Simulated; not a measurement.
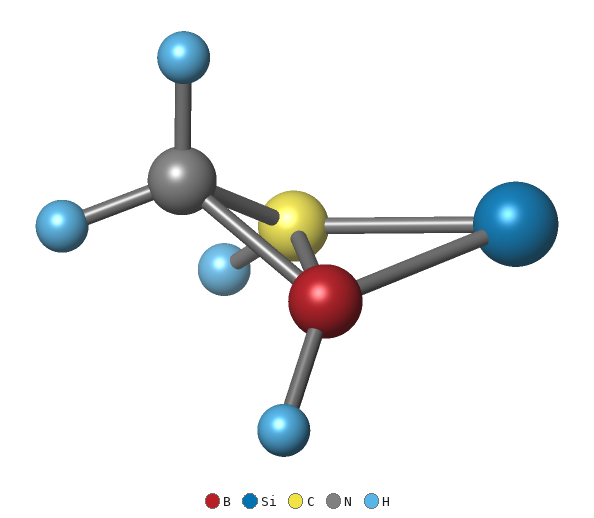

Every bond is drawn as one stick, whatever its order.

Computed geometry: PBE0-D4/def2-TZVP optimisation. No frequency run is at hand to confirm it as a minimum.

Description:

Formula CH4BNSi. This geometry has C1 symmetry.

The PBE0-D4/def2-TZVP run behind this (8 atoms in its input) needed 22 s on 2 threads of Arm Neoverse V1. The host was shared, and the program was a development build.
